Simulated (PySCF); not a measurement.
```xyz
12

C    -1.5204   -0.7951   -0.8478
C    -0.4119   -0.2223   -0.3889
C    -0.0836   -0.0247    1.0805
B     1.3345    0.7070    1.0189
O     1.7325    0.8848   -0.2655
B     0.8128    0.3912   -1.1518
F     1.0340    0.4792   -2.4511
H    -1.6979   -0.9081   -1.9042
H    -2.2882   -1.1712   -0.1884
H    -0.0622   -0.9830    1.6030
H    -0.8595    0.5640    1.5734
H     2.0109    1.0775    1.8958
```

Geometry: GFN2-xTB.

Theory: PBE0/pcSseg-1, SCF density, gas phase, non-relativistic (PySCF 2.14.0).

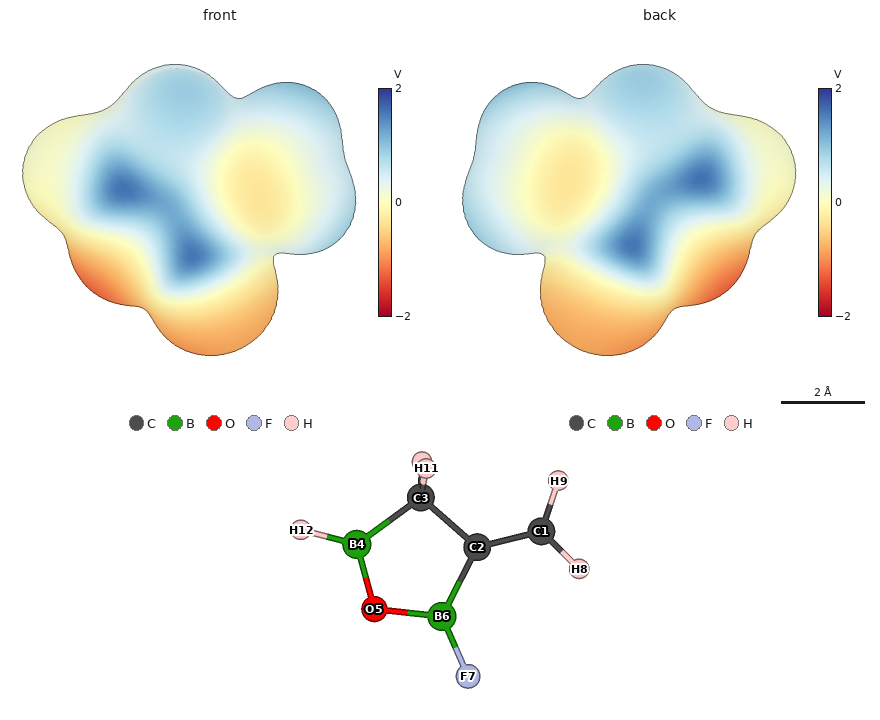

C3H5B2FO (SMILES C=C1CBOB1F). The electrostatic potential painted on the density surface at 0.002 e/bohr³, seen from the front and from behind; red is negative and blue positive. The bare structure is drawn below in the same view.

**Where is the surface potential most negative and most positive?**

The most negative region (about −1.2 V) lies over O5, the most positive (about +1.6 V) over B4 and B6. O5 is a likely acceptor of a hydrogen bond.

**What dipole moment does the calculation give?**

Its dipole moment is 2.32 D.

The PBE0/pcSseg-1 NMR shielding run behind this (12 atoms in its input) took 28 s of wall time on one thread of Intel Xeon at 2.7 GHz, with a peak memory of 0.7 GiB. The host was shared with other jobs.
